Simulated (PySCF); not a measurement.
**Geometry relaxation, with input and output: C$_{6}$H$_{8}$ (charge +1) (part 1 of 3)**

C$_{6}$H$_{8}$, charge +1, multiplicity 2, computed with HF/3-21G, UHF (PySCF 2.14.0).

The atoms were displaced at random from an optimised geometry. The geometry is that of the parent species in another charge or spin state.

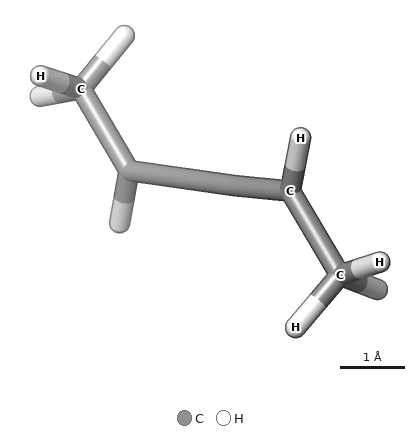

Fig. 1: The structure as given in the input (stick view, seen at a tilt). Bond lengths as drawn: C–C 1.24 to 1.56 Å and C–H 1.04 to 1.10 Å.

## Input file (calc.py)
```python
from pyscf import gto, scf, symm
from pyscf.hessian import thermo
from pyscf.geomopt.geometric_solver import kernel as optimise

mol = gto.M(
    atom='''
C      0.607639    -2.973808     0.449847
C      1.165928    -1.527135     0.313137
C      0.330041    -0.497984     0.102935
C     -0.402958     0.485680    -0.063384
C     -1.189148     1.514760    -0.272873
C     -0.661662     2.931375    -0.429176
H     -0.105826    -3.024753     1.273234
H      0.112347    -3.241623    -0.424181
H      1.483012    -3.602336     0.597496
H      2.231675    -1.370451     0.395968
H     -2.254125     1.368904    -0.390323
H     -1.474758     3.621409    -0.593950
H      0.055842     3.001097    -1.248808
H     -0.164039     3.200292     0.519932
''',
    verbose=3,
    basis='3-21g',
    max_memory=1860,
    spin=1,
    charge=1,
)

mf = scf.UHF(mol)
mf.conv_tol = 1e-10
mf = mf.newton()
converged, mol_eq = optimise(mf, maxsteps=80)
print('converged:', converged)
print(mol_eq.tostring())

mf.reset(mol_eq)
mol = mol_eq
mf.kernel()
etot = mf.e_tot
print(f'total energy: {etot:.8f} hartree')
hess = mf.Hessian().kernel()
modes = thermo.harmonic_analysis(mol, hess)
thermo.dump_normal_mode(mol, modes)
symm.geom.TOLERANCE = 1e-3  # for the symmetry number
th = thermo.thermo(mf, modes['freq_au'], 298.15, 101325)
thermo.dump_thermo(mol, th)
```

Run as:
```bash
OMP_NUM_THREADS=1 python calc.py
```

## The program's output
```
#|     Arguments passed to driver run_optimizer():      |#
customengine              <pyscf.geomopt.geometric_solver.PySCFEngine object>
maxiter                   80
----------------------------------------------------------
Custom engine selected.
Bonds will be generated from interatomic distances less than 1.20 times sum of covalent radii
42 internal coordinates being used (instead of 42 Cartesians)
Internal coordinate system (atoms numbered from 1):
Distance 1-2
Distance 1-7
Distance 1-8
Distance 1-9
Distance 2-3
Distance 2-10
Distance 3-4
Distance 4-5
Distance 5-6
Distance 5-11
Distance 6-12
Distance 6-13
Distance 6-14
Angle 2-1-7
Angle 2-1-8
Angle 2-1-9
Angle 7-1-8
Angle 7-1-9
Angle 8-1-9
Angle 1-2-10
Angle 3-2-10
Angle 4-5-11
Angle 6-5-11
Angle 5-6-12
Angle 5-6-13
Angle 5-6-14
Angle 12-6-13
Angle 12-6-14
Angle 13-6-14
LinearAngleX 2-3-4
LinearAngleY 2-3-4
LinearAngleX 3-4-5
LinearAngleY 3-4-5
Out-of-Plane 2-1-3-10
Out-of-Plane 5-4-6-11
Dihedral 7-1-2-3
Dihedral 7-1-2-10
Dihedral 8-1-2-3
Dihedral 8-1-2-10
Dihedral 9-1-2-3
Dihedral 9-1-2-10
Dihedral 1-2-5-6
Dihedral 1-2-5-11
Dihedral 10-2-5-6
Dihedral 10-2-5-11
Dihedral 4-5-6-12
Dihedral 4-5-6-13
Dihedral 4-5-6-14
Dihedral 11-5-6-12
Dihedral 11-5-6-13
Dihedral 11-5-6-14
Translation-X 1-14
Translation-Y 1-14
Translation-Z 1-14
Rotation-A 1-14
Rotation-B 1-14
Rotation-C 1-14
<class 'geometric.internal.Distance'> : 13
<class 'geometric.internal.Angle'> : 16
<class 'geometric.internal.LinearAngle'> : 4
<class 'geometric.internal.OutOfPlane'> : 2
<class 'geometric.internal.Dihedral'> : 16
<class 'geometric.internal.TranslationX'> : 1
<class 'geometric.internal.TranslationY'> : 1
<class 'geometric.internal.TranslationZ'> : 1
<class 'geometric.internal.RotationA'> : 1
<class 'geometric.internal.RotationB'> : 1
<class 'geometric.internal.RotationC'> : 1
> ===== Optimization Info: ====
> Job type: Energy minimization
> Maximum number of optimization cycles: 80
> Initial / maximum trust radius (Angstrom): 0.100 / 0.300
> Convergence Criteria:
> Will converge when all 5 criteria are reached:
>  |Delta-E| < 1.00e-06
>  RMS-Grad  < 3.00e-04
>  Max-Grad  < 4.50e-04
>  RMS-Disp  < 1.20e-03
>  Max-Disp  < 1.80e-03
> === End Optimization Info ===

Geometry optimization cycle 1
Cartesian coordinates (Angstrom)
 Atom        New coordinates             dX        dY        dZ
   C   0.607639  -2.973808   0.449847    0.000000  0.000000  0.000000
   C   1.165928  -1.527135   0.313137    0.000000  0.000000  0.000000
   C   0.330041  -0.497984   0.102935    0.000000  0.000000  0.000000
   C  -0.402958   0.485680  -0.063384    0.000000  0.000000  0.000000
   C  -1.189148   1.514760  -0.272873    0.000000  0.000000  0.000000
   C  -0.661662   2.931375  -0.429176    0.000000  0.000000  0.000000
   H  -0.105826  -3.024753   1.273234    0.000000  0.000000  0.000000
   H   0.112347  -3.241623  -0.424181   -0.000000  0.000000  0.000000
   H   1.483012  -3.602336   0.597496    0.000000  0.000000  0.000000
   H   2.231675  -1.370451   0.395968    0.000000  0.000000  0.000000
   H  -2.254125   1.368904  -0.390323    0.000000  0.000000  0.000000
   H  -1.474758   3.621409  -0.593950    0.000000  0.000000  0.000000
   H   0.055842   3.001097  -1.248808   -0.000000  0.000000  0.000000
   H  -0.164039   3.200292   0.519932    0.000000 -0.000000  0.000000

WARN: Mole.unit (angstrom) is changed to Bohr

WARN: HOMO -0.188305812566014 >= LUMO -0.188305812566014

converged SCF energy = -230.219965112588  <S^2> = 0.87020845  2S+1 = 2.116798
--------------- SecondOrderUHF_Scanner gradients ---------------
         x                y                z
0 C    -0.0362928523    -0.0283285443    -0.0267589893
1 C     0.0065956662     0.0341728853    -0.0043733762
2 C     0.0238913733    -0.0472686200     0.0040390353
3 C    -0.0473765618     0.0681538611    -0.0102571636
4 C     0.0298693809    -0.0478471484     0.0177546999
5 C    -0.0027775391     0.0034583731    -0.0151352094
6 H    -0.0076688932     0.0007785435     0.0006428523
7 H     0.0155706887     0.0089241299     0.0311388739
8 H     0.0123013097     0.0052332596    -0.0036312709
9 H     0.0049534696    -0.0024673123     0.0010826421
10 H    -0.0035201176     0.0028966288    -0.0033988484
11 H    -0.0003993179     0.0003437647     0.0013723860
12 H     0.0025848879     0.0019563285    -0.0051189238
13 H     0.0022685055    -0.0000061494     0.0126432923
----------------------------------------------
cycle 1: E = -230.219965113  dE = -230.22  norm(grad) = 0.139425
Step    0 : Gradient = 3.726e-02/8.363e-02 (rms/max) Energy = -230.2199651126
Hessian Eigenvalues: 2.30000e-02 2.30000e-02 2.30000e-02 ... 5.66700e-01 6.40029e-01 8.78481e-01

Geometry optimization cycle 2
Cartesian coordinates (Angstrom)
 Atom        New coordinates             dX        dY        dZ
   C   0.675171  -3.029078   0.463498    0.067532 -0.055270  0.013651
   C   1.068516  -1.567559   0.314373   -0.097412 -0.040424  0.001236
   C   0.273096  -0.487398   0.100158   -0.056945  0.010586 -0.002777
   C  -0.419070   0.497358  -0.079614   -0.016112  0.011678 -0.016230
   C  -1.202154   1.577266  -0.301276   -0.013006  0.062506 -0.028403
   C  -0.660680   2.979940  -0.419817    0.000982  0.048565  0.009359
   H  -0.007561  -3.119193   1.298517    0.098265 -0.094440  0.025283
   H   0.166574  -3.350531  -0.440168    0.054227 -0.108908 -0.015987
   H   1.538302  -3.652708   0.631905    0.055290 -0.050372  0.034409
   H   2.119205  -1.359643   0.388055   -0.112470  0.010808 -0.007913
   H  -2.264234   1.430792  -0.395204   -0.010109  0.061888 -0.004881
   H  -1.459310   3.682908  -0.597203    0.015448  0.061499 -0.003253
   H   0.055172   3.027897  -1.230926   -0.000670  0.026800  0.017882
   H  -0.149059   3.255378   0.497556    0.014980  0.055086 -0.022376
converged SCF energy = -230.226044176027  <S^2> = 0.8751712  2S+1 = 2.1214817
--------------- SecondOrderUHF_Scanner gradients ---------------
         x                y                z
0 C     0.0085652416    -0.0163133193     0.0043937393
1 C    -0.0143177630     0.0065480755    -0.0013956324
2 C     0.0038987553     0.0134041811    -0.0031206028
3 C    -0.0000715946     0.0004501594     0.0020572574
4 C     0.0037247305    -0.0101895578     0.0006072697
5 C     0.0013890945     0.0046801369    -0.0027183191
6 H     0.0026093355     0.0028779038    -0.0008025495
7 H     0.0013656404     0.0017228207    -0.0011635007
8 H    -0.0014023703    -0.0028039534     0.0001378230
9 H    -0.0030374158    -0.0023985940     0.0000272657
10 H    -0.0005593692     0.0024802820    -0.0003557656
11 H    -0.0000300084     0.0001433705     0.0009265358
12 H    -0.0013695420    -0.0008668623     0.0013404755
13 H    -0.0007647343     0.0002653570     0.0000660038
----------------------------------------------
cycle 2: E = -230.226044176  dE = -0.00607906  norm(grad) = 0.0320353
Step    1 : Displace = 8.321e-02/1.386e-01 (rms/max) Trust = 1.000e-01 (=) Grad = 8.562e-03/1.894e-02 (rms/max) E (change) = -230.2260441760 (-6.079e-03) Quality = 0.716
Hessian Eigenvalues: 2.29868e-02 2.30000e-02 2.30000e-02 ... 5.78002e-01 6.19391e-01 8.89293e-01

Geometry optimization cycle 3
Cartesian coordinates (Angstrom)
 Atom        New coordinates             dX        dY        dZ
   C   0.628128  -2.937131   0.447772   -0.047043  0.091947 -0.015725
   C   1.187637  -1.549333   0.325023    0.119121  0.018227  0.010649
   C   0.356016  -0.495862   0.111781    0.082921 -0.008464  0.011623
   C  -0.368486   0.460381  -0.072695    0.050584 -0.036976  0.006920
   C  -1.195139   1.522219  -0.294283    0.007015 -0.055047  0.006993
   C  -0.677619   2.927488  -0.412393   -0.016939 -0.052452  0.007424
   H  -0.074038  -2.965763   1.271815   -0.066477  0.153431 -0.026702
   H   0.092471  -3.195397  -0.472255   -0.074103  0.155135 -0.032087
   H   1.406476  -3.658738   0.622336   -0.131826 -0.006030 -0.009569
   H   2.246282  -1.378074   0.404211    0.127077 -0.018431  0.016157
   H  -2.250612   1.338018  -0.381581    0.013622 -0.092774  0.013623
   H  -1.487045   3.617532  -0.591218   -0.027736 -0.065376  0.005985
   H   0.035328   2.985504  -1.225488   -0.019844 -0.042394  0.005438
   H  -0.165432   3.214582   0.496828   -0.016373 -0.040796 -0.000728
converged SCF energy = -230.22786602668  <S^2> = 0.87747778  2S+1 = 2.1236551
--------------- SecondOrderUHF_Scanner gradients ---------------
         x                y                z
0 C     0.0000049786    -0.0003670342     0.0058216227
1 C     0.0063484153     0.0023175095     0.0009406051
2 C    -0.0118825830     0.0044604598    -0.0027007806
3 C     0.0113060818    -0.0116395812     0.0039440966
4 C    -0.0047245578     0.0018474054    -0.0022052227
5 C     0.0030459301     0.0022467532     0.0005831629
6 H     0.0023527398     0.0013988241    -0.0006643358
7 H    -0.0025248245    -0.0005254004    -0.0061411564
8 H    -0.0017535502     0.0017520448     0.0001197454
9 H     0.0006327259    -0.0015291544     0.0002774405
10 H     0.0000296301     0.0015122413    -0.0000294043
11 H    -0.0001695833    -0.0004202114     0.0007292071
12 H    -0.0012472926    -0.0009556313     0.0017230138
13 H    -0.0014181102    -0.0000982251    -0.0023979945
----------------------------------------------
cycle 3: E = -230.227866027  dE = -0.00182185  norm(grad) = 0.0255069
Step    2 : Displace = 1.051e-01/1.750e-01 (rms/max) Trust = 1.000e-01 (=) Grad = 6.817e-03/1.670e-02 (rms/max) E (change) = -230.2278660267 (-1.822e-03) Quality = 0.514
Hessian Eigenvalues: 2.29905e-02 2.30000e-02 2.30000e-02 ... 5.91787e-01 6.11672e-01 8.78249e-01

Geometry optimization cycle 4
Cartesian coordinates (Angstrom)
 Atom        New coordinates             dX        dY        dZ
   C   0.638085  -2.959328   0.452086    0.009957 -0.022197  0.004314
   C   1.152980  -1.553716   0.321863   -0.034657 -0.004383 -0.003159
   C   0.335621  -0.491570   0.108970   -0.020396  0.004292 -0.002811
   C  -0.384630   0.474970  -0.078314   -0.016144  0.014589 -0.005619
   C  -1.198595   1.540131  -0.295467   -0.003456  0.017912 -0.001184
   C  -0.672351   2.940894  -0.414753    0.005268  0.013407 -0.002360
   H  -0.065040  -3.023652   1.277498    0.008998 -0.057890  0.005682
   H   0.111015  -3.245414  -0.454329    0.018544 -0.050017  0.017926
   H   1.451154  -3.647653   0.621830    0.044678  0.011086 -0.000507
   H   2.209167  -1.363384   0.397564   -0.037115  0.014690 -0.006647
   H  -2.254490   1.355392  -0.383282   -0.003878  0.017374 -0.001701
   H  -1.475656   3.638399  -0.594108    0.011389  0.020867 -0.002890
   H   0.043202   3.000737  -1.229729    0.007874  0.015233 -0.004241
   H  -0.156494   3.219621   0.500024    0.008938  0.005039  0.003196
converged SCF energy = -230.22835390268  <S^2> = 0.87683762  2S+1 = 2.1230522
--------------- SecondOrderUHF_Scanner gradients ---------------
         x                y                z
0 C    -0.0005790545    -0.0013905954     0.0005903551
1 C     0.0002654093     0.0015959094    -0.0001806275
2 C     0.0013587794    -0.0022316687    -0.0002627097
3 C    -0.0005462086     0.0019834652     0.0004611253
4 C    -0.0010636619    -0.0006000820    -0.0000180751
5 C     0.0006487346     0.0005298579    -0.0003652690
6 H    -0.0001482163    -0.0001514205     0.0001248987
7 H    -0.0002034965    -0.0001588623    -0.0003941662
8 H     0.0002655997     0.0004241416    -0.0001082040
9 H     0.0000290055     0.0000274281     0.0000521398
10 H     0.0001075161     0.0001537717    -0.0001069982
11 H    -0.0001596650    -0.0001674939     0.0001127523
12 H     0.0000596231     0.0000108998    -0.0001683752
13 H    -0.0000343650    -0.0000253508     0.0002631536
----------------------------------------------
cycle 4: E = -230.228353903  dE = -0.000487876  norm(grad) = 0.00443848
Step    3 : Displace = 3.278e-02/5.889e-02 (rms/max) Trust = 1.000e-01 (=) Grad = 1.186e-03/2.626e-03 (rms/max) E (change) = -230.2283539027 (-4.879e-04) Quality = 0.935
Hessian Eigenvalues: 2.29898e-02 2.29988e-02 2.30000e-02 ... 5.88367e-01 6.09318e-01 9.20683e-01

Geometry optimization cycle 5
Cartesian coordinates (Angstrom)
 Atom        New coordinates             dX        dY        dZ
   C   0.636655  -2.957338   0.451599   -0.001430  0.001989 -0.000487
   C   1.157126  -1.556704   0.322753    0.004146 -0.002988  0.000890
   C   0.341900  -0.492343   0.109635    0.006280 -0.000773  0.000665
   C  -0.377791   0.472887  -0.079829    0.006839 -0.002083 -0.001515
   C  -1.191184   1.538638  -0.295557    0.007411 -0.001493 -0.000090
   C  -0.676453   2.942616  -0.414610   -0.004101  0.001721  0.000143
   H  -0.068081  -3.016415   1.275775   -0.003041  0.007238 -0.001723
   H   0.108220  -3.239334  -0.454569   -0.002795  0.006079 -0.000240
   H   1.442461  -3.654151   0.622708   -0.008693 -0.006499  0.000879
   H   2.213758  -1.369512   0.398549    0.004591 -0.006127  0.000985
   H  -2.246461   1.348606  -0.381369    0.008028 -0.006786  0.001913
   H  -1.483574   3.635785  -0.593790   -0.007918 -0.002613  0.000318
   H   0.037896   3.007434  -1.230071   -0.005306  0.006697 -0.000342
   H  -0.160505   3.225258   0.498629   -0.004011  0.005637 -0.001395
converged SCF energy = -230.228366042958  <S^2> = 0.87641722  2S+1 = 2.1226561
--------------- SecondOrderUHF_Scanner gradients ---------------
         x                y                z
0 C    -0.0001264421    -0.0001109883     0.0000854701
1 C    -0.0001186960     0.0003087802     0.0000123998
2 C    -0.0000601163    -0.0003443305    -0.0002943267
3 C    -0.0002624004    -0.0005397784     0.0004331394
4 C     0.0006742430     0.0001019570    -0.0000576562
5 C    -0.0003676876     0.0005399181    -0.0001504352
6 H     0.0000773597     0.0000641574    -0.0000294116
7 H     0.0000752053     0.0000705842     0.0000011795
8 H     0.0000685481    -0.0000590363    -0.0000301201
9 H    -0.0000231535    -0.0000422359     0.0000168789
10 H     0.0001898442    -0.0000555577     0.0000007463
11 H     0.0000349505     0.0001579150     0.0000016171
12 H    -0.0000953640    -0.0000489015    -0.0000206849
13 H    -0.0000662908    -0.0000424834     0.0000312035
----------------------------------------------
cycle 5: E = -230.228366043  dE = -1.21403e-05  norm(grad) = 0.00139182
Step    4 : Displace = 7.551e-03/1.090e-02 (rms/max) Trust = 1.414e-01 (+) Grad = 3.720e-04/7.402e-04 (rms/max) E (change) = -230.2283660430 (-1.214e-05) Quality = 0.684
Hessian Eigenvalues: 2.27995e-02 2.29967e-02 2.30000e-02 ... 5.88585e-01 6.06721e-01 9.11969e-01

Geometry optimization cycle 6
Cartesian coordinates (Angstrom)
 Atom        New coordinates             dX        dY        dZ
   C   0.637736  -2.951639   0.450999    0.001081  0.005699 -0.000600
   C   1.157628  -1.552492   0.322183    0.000503  0.004212 -0.000570
   C   0.340864  -0.488761   0.108899   -0.001036  0.003582 -0.000736
   C  -0.381909   0.472997  -0.082494   -0.004118  0.000110 -0.002664
   C  -1.198896   1.536067  -0.296789   -0.007712 -0.002571 -0.001232
   C  -0.673832   2.935281  -0.412842    0.002621 -0.007335  0.001768
   H  -0.067658  -3.009402   1.274644    0.000422  0.007013 -0.001131
   H   0.108868  -3.233572  -0.454717    0.000648  0.005762 -0.000149
   H   1.441071  -3.651012   0.623300   -0.001390  0.003139  0.000592
   H   2.214041  -1.364195   0.397562    0.000282  0.005317 -0.000988
   H  -2.254865   1.348003  -0.381844   -0.008403 -0.000603 -0.000475
   H  -1.475213   3.634959  -0.592065    0.008361 -0.000827  0.001725
   H   0.041821   2.996018  -1.227410    0.003925 -0.011416  0.002661
   H  -0.155689   3.213175   0.500428    0.004816 -0.012082  0.001799
converged SCF energy = -230.228365213133  <S^2> = 0.87633642  2S+1 = 2.12258
--------------- SecondOrderUHF_Scanner gradients ---------------
         x                y                z
0 C     0.0003296341     0.0006264250    -0.0001754787
1 C    -0.0003364235    -0.0006606238     0.0001376370
2 C    -0.0009550574     0.0010247037    -0.0002478054
3 C     0.0011787487    -0.0003486907     0.0002249094
4 C    -0.0005246274     0.0001990388    -0.0002419669
5 C     0.0003846199    -0.0005584901     0.0002969893
6 H     0.0001825155     0.0001398026    -0.0000938135
7 H     0.0001530203     0.0001249821     0.0001573650
8 H    -0.0001387142    -0.0002960506     0.0000270052
9 H    -0.0000590293    -0.0000354066    -0.0000104200
10 H    -0.0001965390    -0.0001073522     0.0000115575
11 H    -0.0000059212    -0.0000881052    -0.0000271865
12 H    -0.0000504997    -0.0000233026     0.0000979320
13 H     0.0000382733     0.0000030695    -0.0001567244
----------------------------------------------
cycle 6: E = -230.228365213  dE = 8.29825e-07  norm(grad) = 0.00243772
Step    5 : Displace = 7.644e-03/1.313e-02 (rms/max) Trust = 1.414e-01 (=) Grad = 6.515e-04/1.423e-03 (rms/max) E (change) = -230.2283652131 (+8.298e-07) Quality = -0.074
Hessian Eigenvalues: 2.27567e-02 2.29965e-02 2.30000e-02 ... 5.90303e-01 6.33600e-01 9.25076e-01
```

Run time: the PySCF run behind this (14 atoms in its input) took 54 s of wall time on one thread of Arm Neoverse V1. The host was shared with other jobs.
